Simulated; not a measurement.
# Transmission: Cu chain with one B atom in line

The transmission of a Cu chain with one B atom in line, at zero bias (PBE). The grey steps count the channels that the perfect lead has open at each energy, the most that could pass. Where they leave the plot they lie above its upper end. Both spins are treated alike.

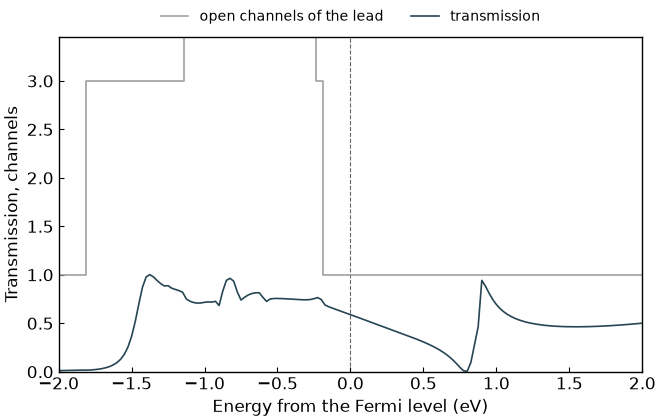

At the Fermi level the lead offers one channel for each spin, of which 0.589 gets through. That makes a conductance of 0.589 G₀ (G₀ = 2e²/h). Within this window the smallest share passes near 0.8 eV: 0.0051 of one channel. The leads are straight, evenly spaced chains, which a free chain of such atoms needn't be. Between the leads the chain isn't straight: an atom stands 0.7 Å off the axis.

Unless a measurement is named, the values are calculated.

Measured cost: 81 s on 4 threads of Intel Xeon 6975P-C (Granite Rapids), shared host (SCF and transmission, PBE, Cu12B, 13 atoms, k-mesh 1×1×3, cutoff 420 eV).
